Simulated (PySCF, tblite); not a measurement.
# C6H11BrOSi: geometry, infrared bands and NMR shifts

Wanted: the infrared bands and NMR shifts of C6H11BrOSi (`C=C(C)[C@@]1(Br)[SiH2][C@H]1OC`), by calculation.

The runs use tblite 0.8.0 and PySCF 2.14.0, with density-fitted response routines of our own; the level of theory stands in each step. All values are computed, except where a source is named. Atoms count from 0, in the outputs and in this text.

### Step 1. The molecule as given

20 atoms, charge 0, multiplicity 1; geometry from: force field or distance geometry start.

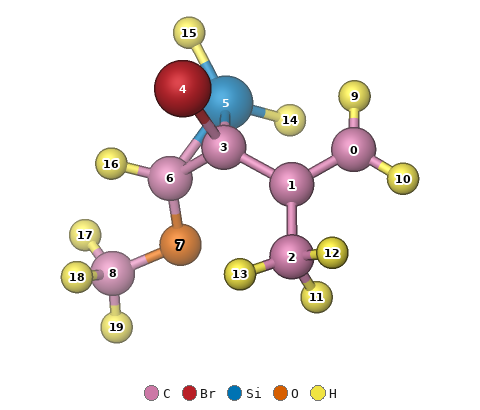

As it starts; carbon pink, bromine red, silicon blue, oxygen orange, hydrogen yellow, atoms numbered.

### Step 2. Optimising the geometry with GFN2-xTB

The job: settings as JSON, then the geometry in Å.

```
{"job": {"kind": "relax", "xc": "GFN2-xTB", "basis": "xTB"}, "charge": 0, "multiplicity": 1}
C     -2.235400    -0.710900    -1.111700
C     -1.491200    -0.051900    -0.215700
C     -1.786700     1.347500     0.144000
C     -0.370600    -0.791600     0.390000
Br    -0.834600    -1.699800     2.054700
Si     0.628200    -1.807100    -0.828600
C      1.056200    -0.352000     0.268100
O      1.404500     0.792400    -0.399200
C      2.582700     1.267300     0.162900
H     -2.041400    -1.739400    -1.376500
H     -3.061900    -0.129800    -1.537500
H     -1.598000     2.004600    -0.753300
H     -2.906400     1.386200     0.293600
H     -1.303700     1.705300     1.050600
H      0.269800    -1.572100    -2.210900
H      1.125600    -3.120300    -0.394600
H      1.773000    -0.622300     1.090700
H      3.346400     0.476900     0.042000
H      2.492000     1.436100     1.268500
H      2.946400     2.191400    -0.349900
```

Launch:

```
$ OMP_NUM_THREADS=1 python probes_run.py task.json out
```

One launch serves the whole session: the jobs run in the order shown.

Standard output:

```text
step      E/eV     max force
  0    -767.90286    1.980
  1    -768.11638    0.889
  2    -768.19874    0.757
  3    -768.27405    0.650
  4    -768.32748    0.578
  5    -768.36044    0.460
  6    -768.38706    0.404
  7    -768.41675    0.410
  8    -768.44400    0.373
  9    -768.46454    0.363
 10    -768.47900    0.307
 11    -768.49167    0.271
 12    -768.50540    0.284
 13    -768.51742    0.249
 14    -768.52591    0.209
 15    -768.53291    0.192
 16    -768.53994    0.233
 17    -768.54650    0.233
 18    -768.55226    0.165
 19    -768.55737    0.142
 20    -768.56250    0.171
 21    -768.56761    0.156
 22    -768.57196    0.134
 23    -768.57572    0.149
 24    -768.57986    0.160
 25    -768.58499    0.219
 26    -768.59100    0.229
 27    -768.59688    0.193
 28    -768.60182    0.185
 29    -768.60631    0.168
 30    -768.61177    0.213
 31    -768.61904    0.336
 32    -768.62695    0.369
 33    -768.63349    0.278
 34    -768.63796    0.125
 35    -768.64081    0.125
 36    -768.64365    0.131
 37    -768.64708    0.163
 38    -768.65006    0.119
 39    -768.65217    0.118
 40    -768.65381    0.109
 41    -768.65555    0.115
 42    -768.65757    0.124
 43    -768.65950    0.114
 44    -768.66090    0.107
 45    -768.66197    0.084
 46    -768.66300    0.090
 47    -768.66428    0.083
 48    -768.66546    0.085
 49    -768.66688    0.099
 50    -768.66847    0.094
 51    -768.67032    0.120
 52    -768.67227    0.135
 53    -768.67427    0.141
 54    -768.67641    0.124
 55    -768.67876    0.109
 56    -768.68106    0.094
 57    -768.68310    0.091
 58    -768.68502    0.095
 59    -768.68707    0.123
 60    -768.68685    0.205
 61    -768.69111    0.118
 62    -768.69346    0.122
 63    -768.70152    0.171
 64    -768.70489    0.180
 65    -768.70950    0.147
 66    -768.71231    0.110
 67    -768.71399    0.114
 68    -768.71597    0.102
 69    -768.71805    0.113
 70    -768.71992    0.105
 71    -768.72233    0.120
 72    -768.72485    0.127
 73    -768.72702    0.117
 74    -768.72883    0.115
 75    -768.73084    0.111
 76    -768.73169    0.222
 77    -768.73511    0.122
 78    -768.73680    0.090
 79    -768.73841    0.073
 80    -768.73901    0.068
 81    -768.74021    0.069
 82    -768.74090    0.065
 83    -768.74157    0.067
 84    -768.74233    0.059
 85    -768.74317    0.057
 86    -768.74390    0.056
 87    -768.74456    0.064
 88    -768.74526    0.061
 89    -768.74590    0.046
 90    -768.74635    0.045
 91    -768.74660    0.042
 92    -768.74686    0.042
 93    -768.74710    0.034
 94    -768.74730    0.032
 95    -768.74744    0.029
 96    -768.74764    0.037
 97    -768.74793    0.040
 98    -768.74837    0.038
 99    -768.74888    0.059
100    -768.74939    0.075
101    -768.74990    0.065
102    -768.75037    0.038
103    -768.75075    0.034
104    -768.75102    0.030
105    -768.75122    0.034
106    -768.75141    0.027
107    -768.75164    0.038
108    -768.75196    0.048
109    -768.75237    0.047
110    -768.75288    0.051
111    -768.75339    0.052
112    -768.75376    0.037
113    -768.75399    0.037
114    -768.75412    0.030
115    -768.75422    0.021
116    -768.75432    0.021
117    -768.75443    0.021
118    -768.75451    0.022
119    -768.75460    0.022
120    -768.75470    0.025
121    -768.75484    0.026
122    -768.75502    0.030
123    -768.75521    0.026
124    -768.75536    0.024
125    -768.75548    0.025
126    -768.75556    0.021
127    -768.75561    0.014
128    -768.75565    0.011
129    -768.75568    0.010
130    -768.75571    0.013
131    -768.75574    0.014
132    -768.75579    0.015
133    -768.75586    0.019
134    -768.75597    0.024
135    -768.75611    0.023
136    -768.75620    0.016
137    -768.75625    0.015
138    -768.75629    0.014
139    -768.75632    0.012
140    -768.75636    0.012
141    -768.75639    0.009
```

Along the way: (not every step is listed)

```
step  energy from step 0 (eV)  largest force (eV/Å)
   0                   0.0000                1.9803
   1                  -0.2135                0.8890
   2                  -0.2959                0.7568
   3                  -0.3712                0.6501
   4                  -0.4246                0.5785
   5                  -0.4576                0.4597
   6                  -0.4842                0.4038
   7                  -0.5139                0.4099
   8                  -0.5411                0.3726
  20                  -0.6596                0.1706
  32                  -0.7241                0.3690
  44                  -0.7580                0.1068
  56                  -0.7782                0.0936
  68                  -0.8131                0.1025
  80                  -0.8361                0.0685
  92                  -0.8440                0.0418
 104                  -0.8482                0.0297
 116                  -0.8515                0.0206
 128                  -0.8528                0.0110
 136                  -0.8533                0.0162
 137                  -0.8534                0.0154
 138                  -0.8534                0.0142
 139                  -0.8535                0.0121
 140                  -0.8535                0.0124
 141                  -0.8535                0.0092
```

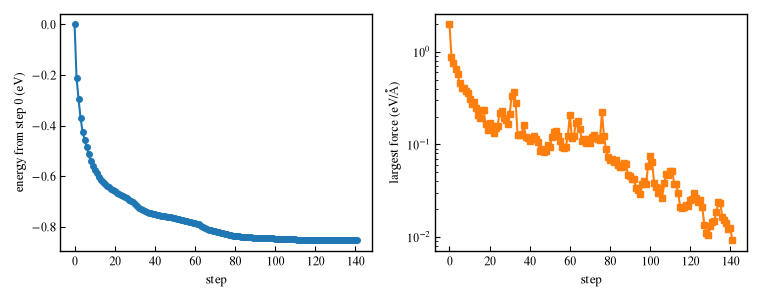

Energy and force, step by step.

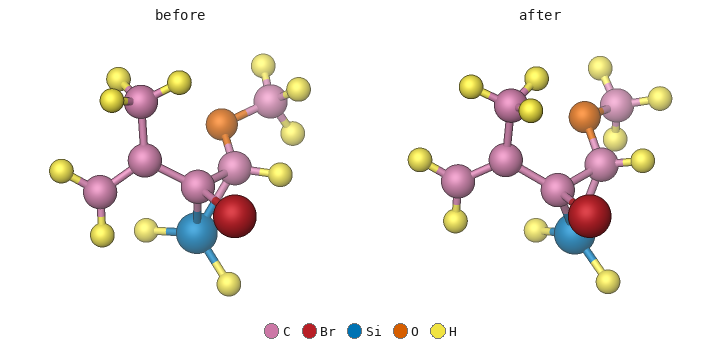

Before and after, at one scale.

Close pairs (by a distance rule), those that changed most:

```csv
bond,before (Å),after (Å),change (Å)
C2–H12,1.130,1.086,-0.044
C2–H11,1.128,1.089,-0.039
Si5–C6,1.872,1.907,+0.035
C6–H16,1.124,1.092,-0.032
C8–H19,1.118,1.088,-0.030
C3–C6,1.498,1.527,+0.029
C6–O7,1.370,1.399,+0.029
C3–Si5,1.875,1.900,+0.026
```

The end geometry stands in the next job.

### Step 3. Infrared spectrum with GFN2-xTB

The job: settings as JSON, then the geometry in Å.

```
{"job": {"kind": "ir", "xc": "GFN2-xTB", "basis": "xTB"}, "charge": 0, "multiplicity": 1}
C     -2.101469    -0.445037    -1.375057
C     -1.515073    -0.064685    -0.249507
C     -1.870073     1.191851     0.481440
C     -0.456546    -0.895382     0.372201
Br    -1.095302    -1.715328     2.050879
Si     0.876954    -1.883486    -0.553504
C      0.948820    -0.319666     0.535207
O      1.140723     0.916216    -0.091670
C      2.493927     1.201594    -0.324598
H     -1.839800    -1.367132    -1.868119
H     -2.866231     0.150867    -1.842476
H     -0.990154     1.829267     0.552962
H     -2.662429     1.728051    -0.033447
H     -2.201744     0.956992     1.493006
H      0.962379    -1.639315    -1.976953
H      1.262751    -3.142251     0.047819
H      1.373096    -0.348818     1.541130
H      2.950056     0.438061    -0.968580
H      3.056806     1.248550     0.615498
H      2.528159     2.170329    -0.818961
```

Standard output:

```text
mode    cm-1     km/mol
  1      56.5      0.08
  2      81.0      0.43
  3      99.3      3.65
  4     117.2      1.16
  5     145.5      1.61
  6     156.4      0.77
  7     173.6      0.84
  8     211.6      2.86
  9     223.1      4.61
 10     267.3      4.74
 11     310.7      1.25
 12     349.3      2.58
 13     430.2      2.36
 14     464.3      7.71
 15     488.2     25.64
 16     500.0     47.12
 17     517.4    124.85
 18     608.2      3.79
 19     677.1      4.99
 20     694.8     92.32
 21     732.0     44.64
 22     788.5      1.84
 23     852.7     44.70
 24     893.7     27.79
 25     947.4      6.08
 26     991.8     45.06
 27    1025.0     23.50
 28    1034.2      6.67
 29    1046.8      0.94
 30    1096.0     48.96
 31    1133.7      9.73
 32    1153.2     25.97
 33    1178.8     25.72
 34    1283.9     21.46
 35    1294.5      7.89
 36    1390.9     17.32
 37    1404.4      1.38
 38    1409.8      0.41
 39    1463.9      6.23
 40    1471.6      4.68
 41    1476.9      5.61
 42    1488.4      4.32
 43    1706.8     11.55
 44    2402.8     68.51
 45    2423.7    394.02
 46    2887.2     56.20
 47    2906.0     38.13
 48    2919.5     48.63
 49    3004.3     24.83
 50    3026.7      5.71
 51    3028.9     16.59
 52    3047.0     28.31
 53    3094.6     18.86
 54    3128.5     41.75
```

The strongest bands and the atoms that carry them (share of the mass-weighted mode):

```
cm⁻¹  km/mol                         atoms
 500    47.1  H14 31 %, H15 27 %, Si5 13 %
 517   124.8  H14 53 %, H15 27 %, Si5 13 %
 695    92.3            H15 41 %, H14 39 %
1096    49.0     O7 30 %, C8 19 %, C3 17 %
2403    68.5            H15 56 %, H14 42 %
2424   394.0            H14 54 %, H15 41 %
2887    56.2            H17 78 %, H18 14 %
2920    48.6            H18 78 %, H17 16 %
```

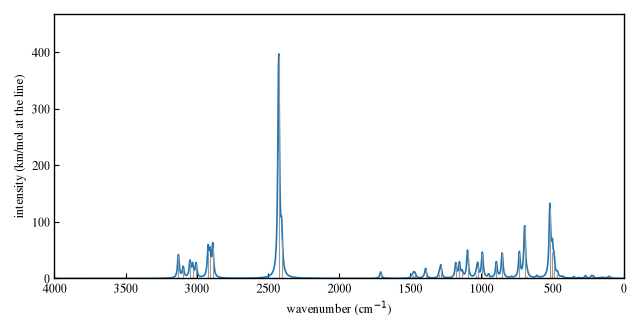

The infrared spectrum from these modes, unscaled. Lines are broadened to a width of 14 cm⁻¹ (Lorentzian).

### Step 4. Nuclear shieldings: PBE0/pcSseg-1

Same as in step 3 but for these lines:

```diff
@@ -1,2 +1,2 @@
-{"job": {"kind": "ir", "xc": "GFN2-xTB", "basis": "xTB"}, "charge": 0, "multiplicity": 1}
+{"job": {"kind": "nmr", "xc": "PBE0", "basis": "pcSseg-1"}, "charge": 0, "multiplicity": 1}
 C     -2.101469    -0.445037    -1.375057
```

With the program's defaults for keys left out, this is: GIAO PBE0/pcSseg-1 NMR shielding, non-relativistic, gas phase.

Standard output:

```text
coarse grid: 77200 points
cycle   1  E = -3172.8523655054  dE = -7.176e-02  |g| = 8.899e-01  |ddm| = 4.249e+00
cycle   2  E = -3172.7731939213  dE =  7.917e-02  |g| = 9.331e-01  |ddm| = 1.528e+00
cycle   3  E = -3172.9192308037  dE = -1.460e-01  |g| = 2.930e-01  |ddm| = 1.243e+00
cycle   4  E = -3172.9343793384  dE = -1.515e-02  |g| = 5.939e-02  |ddm| = 2.890e-01
cycle   5  E = -3172.9348991191  dE = -5.198e-04  |g| = 3.064e-02  |ddm| = 7.662e-02
cycle   6  E = -3172.9351215026  dE = -2.224e-04  |g| = 8.905e-03  |ddm| = 3.770e-02
cycle   7  E = -3172.9351409601  dE = -1.946e-05  |g| = 1.735e-03  |ddm| = 1.083e-02
cycle   8  E = -3172.9351417426  dE = -7.825e-07  |g| = 4.623e-04  |ddm| = 2.856e-03
final grid: 162552 points
cycle   9  E = -3172.9352140302  dE = -3.735e-08  |g| = 6.523e-04  |ddm| = 3.057e-03
cycle  10  E = -3172.9352138958  dE =  1.345e-07  |g| = 9.814e-04  |ddm| = 1.844e-03
cycle  11  E = -3172.9352141405  dE = -2.447e-07  |g| = 6.129e-05  |ddm| = 1.067e-03
cycle  12  E = -3172.9352141414  dE = -8.986e-10  |g| = 1.570e-05  |ddm| = 8.057e-05
converged SCF energy = -3172.9352141414

GIAO shielding tensors (ppm)
atom      isotropic    diamagn.    paramagn.     s11        s22        s33       span
  0 C       58.258     251.933    -193.675    -45.395     83.669    136.501    181.897
  1 C       33.449     256.732    -223.282    -90.211     35.869    154.690    244.900
  2 C      164.762     245.751     -80.989    149.617    157.881    186.789     37.173
  3 C      130.386     251.396    -121.009    109.147    113.267    168.744     59.597
  4 Br    1932.550    3123.065   -1190.514   1179.775   1645.231   2972.645   1792.870
  5 Si     476.510     883.033    -406.524    361.597    411.013    656.919    295.322
  6 C      108.760     249.548    -140.787     60.395     85.800    180.086    119.691
  7 O      304.328     398.930     -94.603    275.217    292.200    345.566     70.350
  8 C      123.923     242.942    -119.018     89.692     98.259    183.819     94.127
  9 H       26.089      31.851      -5.761     22.199     24.285     31.783      9.585
 10 H       26.303      30.466      -4.164     23.346     24.578     30.985      7.639
 11 H       29.276      30.221      -0.946     22.970     30.805     34.052     11.081
 12 H       29.936      29.452       0.484     25.533     27.838     36.438     10.905
 13 H       29.027      28.881       0.146     23.468     30.549     33.063      9.595
 14 H       28.664      31.975      -3.311     23.943     26.478     35.569     11.626
 15 H       28.719      31.155      -2.436     22.798     27.366     35.994     13.195
 16 H       27.553      32.194      -4.641     22.711     28.796     31.152      8.441
 17 H       28.573      28.990      -0.417     24.792     26.786     34.142      9.350
 18 H       28.239      28.036       0.204     24.263     25.403     35.052     10.788
 19 H       27.857      28.510      -0.653     23.219     25.092     35.260     12.041
```

Run time: 2.7 min. Hardware: 1 thread of Intel Xeon at 2.50GHz, shared host; peak memory 1 GiB.

The references, computed at this level on geometries of the same kind, shield at (ppm): 1H TMS 31.72, 13C TMS 186.9, 29Si TMS 349.2, 17O H2O 336.1, 79Br HBr 2622. Their shielding less the atom's gives the shift. The references are single molecules in the gas phase, so shifts against H2O, NH3, PH3, H3PO4 or CFCl3 are not on the usual liquid scales and can be off by tens of ppm. Atoms listed in one row are averaged.

```csv
atoms,environment,σ (ppm),δ (ppm),δ scaled to CDCl3
C1,fully substituted alkene carbon,33.4,153.5,147.9
C0,terminal =CH2 carbon,58.3,128.7,123.7
C6,three-membered-ring carbon,108.8,78.2,74.4
C8,methyl carbon bonded to O,123.9,63.0,59.6
C3,three-membered-ring carbon bearing a halogen,130.4,56.5,38.4
C2,allylic methyl carbon,164.8,22.2,19.7
H9,hydrogen on a terminal =CH2 carbon,26.09,5.63,5.41
H10,hydrogen on a terminal =CH2 carbon,26.30,5.41,5.21
H16,hydrogen on a three-membered-ring carbon,27.55,4.16,4.03
"H17, H18, H19",hydrogen on a methyl carbon bonded to O,28.22,3.49,3.40
H14,"hydrogen on a silicon bonded to 2 C, in a 3-membered ring",28.66,3.05,–
H15,"hydrogen on a silicon bonded to 2 C, in a 3-membered ring",28.72,3.00,–
"H11, H12, H13",hydrogen on an allylic methyl carbon,29.41,2.30,2.28
Br4,bromine bonded to C,1933,689,–
Si5,"silicon bonded to 2 C, 2 H, in a 3-membered ring",476.5,-127.4,–
O7,ether oxygen,304.3,31.8,–
```

The scaled column applies a straight-line fit of computed shieldings to shifts measured in CDCl3, with any fitted terms for Cl, Br or S neighbours (root-mean-square error 0.16 ppm for H, 1.9 ppm for C).

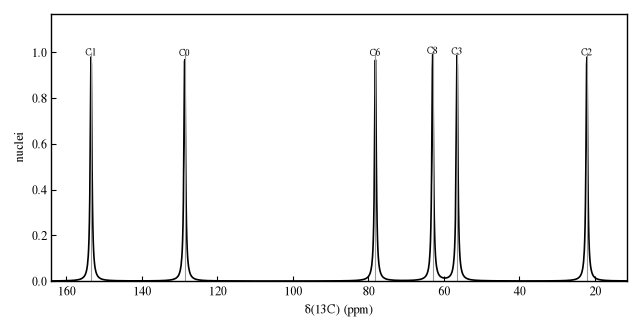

13C lines at the computed shifts, without couplings. Lines are broadened to a width of 0.53 ppm (Lorentzian).

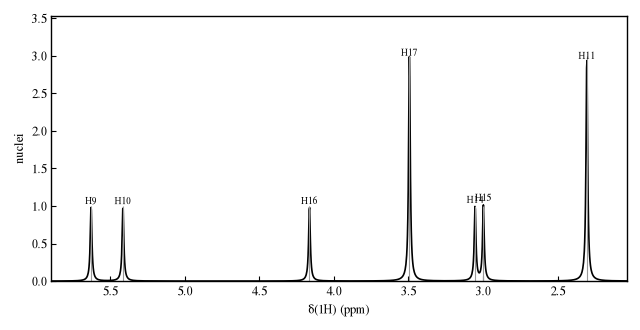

1H lines at the computed shifts, without couplings. Lines are broadened to a width of 0.01 ppm (Lorentzian).

Charges from the same density, by scheme (e):

| atoms | Mulliken | IAO | Hirshfeld | ESP fit |
| --- | --- | --- | --- | --- |
| C0 | -0.04 | -0.31 | -0.10 | -0.59 |
| C1 | -0.27 | 0.04 | 0.00 | 0.32 |
| C2 | -0.12 | -0.43 | -0.13 | -0.35 |
| C3 | -0.51 | -0.24 | -0.06 | -0.32 |
| Br4 | -0.08 | -0.07 | -0.04 | -0.06 |
| Si5 | 0.53 | 0.58 | 0.28 | 0.21 |
| C6 | 0.03 | -0.15 | -0.05 | -0.14 |
| O7 | -0.49 | -0.37 | -0.11 | -0.09 |
| C8 | -0.01 | -0.20 | -0.04 | -0.31 |

IAO charges:

C0 -0.31; C1 0.04; C2 -0.43; C3 -0.24; Br4 -0.07; Si5 0.58; C6 -0.15; O7 -0.37; C8 -0.20; H9 0.15; H10 0.15; H11 0.16; H12 0.14; H13 0.15; H14 -0.08; H15 -0.08; H16 0.14; H17 0.12; H18 0.13; H19 0.16

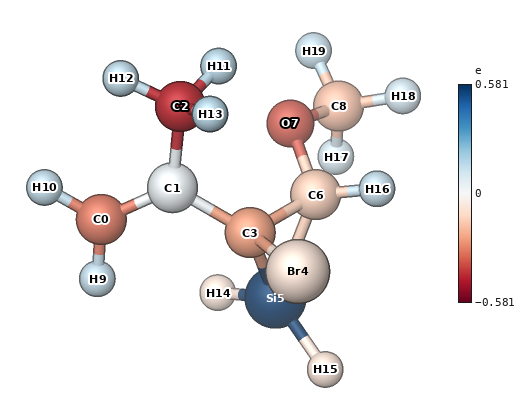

IAO charges, as colours on the atoms.

Mayer bond orders: C0–C1 1.96, C1–C2 1.04, C1–C3 0.98, C3–Br4 1.01, C3–Si5 0.84, Si5–C6 0.89, C6–O7 0.92, O7–C8 0.92, C6–C3 0.82.

Ring of atoms C3, Si5, C6: NICS(0) -23.3, NICS(1) -7.8, NICS(1)zz -13.3 ppm (means of both faces; NICS(1) differs between them: -8.9 and -6.8).

In rings of three or four atoms NICS is ruled by the nearby σ bonds, so it says little on aromaticity.

### Step 5. Outcome

```
                                                              quantity                                         value
                             strongest single infrared mode (GFN2-xTB)                         2424 cm⁻¹, 394 km/mol
                                          zero-point energy (GFN2-xTB)                                 93.9 kcal/mol
                                13C shifts against TMS (PBE0/pcSseg-1)      153.5, 128.7, 78.2, 63.0, 56.5, 22.2 ppm
1H shifts against TMS (PBE0/pcSseg-1, means over atoms taken as alike)  5.63, 5.41, 4.16, 3.49, 3.05, 3.00, 2.30 ppm
                               79Br shifts against HBr (PBE0/pcSseg-1)                                       689 ppm
                               29Si shifts against TMS (PBE0/pcSseg-1)                                    -127.4 ppm
                                17O shifts against H2O (PBE0/pcSseg-1)                                      31.8 ppm
```

**Reading.** Over 141 steps the energy fell by 0.854 eV; of the close pairs, C2–H12 changed most, 1.130 to 1.086 Å. All 54 modes are real, so the xTB geometry is a minimum. The strongest single mode, at 2424 cm⁻¹, moves mainly H14 and H15. GFN2-xTB is a fitted tight-binding method: band positions and strengths are rough. Its intensities can rank the bands wrongly. C3 stands next to heavy halogen, whose spin-orbit shielding this run leaves out, so the computed shift lies too far downfield, most of all for carbon beside Br or I. C1 (fully substituted alkene carbon) lies farthest downfield among carbon, at 153.5 ppm; the olefinic region. At PBE0/pcSseg-1: Shielding is most anisotropic at Br4 (span 1793 ppm, paramagnetic term -1191 ppm). Spin-orbit coupling is left out, which matters for shieldings and couplings at and beside the heavy atoms.
